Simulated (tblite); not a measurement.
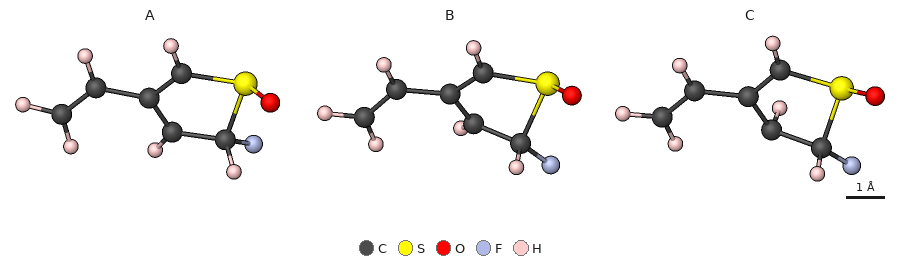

3 geometries from one relaxation of C6H6FOS (multiplicity 2), in shuffled order. The picture is a ball-and-stick view, seen from a free direction.

Method: GFN2-xTB geometry optimisation, gas phase in tblite 0.8.0. 

> Order the frames from highest to lowest energy.

C, B, A. They are steps 0, 14, 65, at +1.297 eV, +0.272 eV relative to the last. Over 65 geometry steps the energy falls by 1.297 eV. The atom that moves furthest after the best rigid fit is an H atom (1.33 Å). By element the largest moves are H 1.33 Å, F 0.63 Å, O 0.33 Å, S 0.32 Å, C 0.27 Å. Some distances before and after: C–S 1.818 → 1.914 Å, O–S 1.533 → 1.460 Å, C–C 1.451 → 1.386 Å, C–H 1.132 → 1.074 Å. Among the angles between lasting bonds that change: C–C–H 107.8° → 125.2°, C–C–H 106.5° → 120.2°, S–C–C 96.2° → 105.6°. Cost: 0.73 s on 1 thread of Arm Neoverse N1 (shared host).
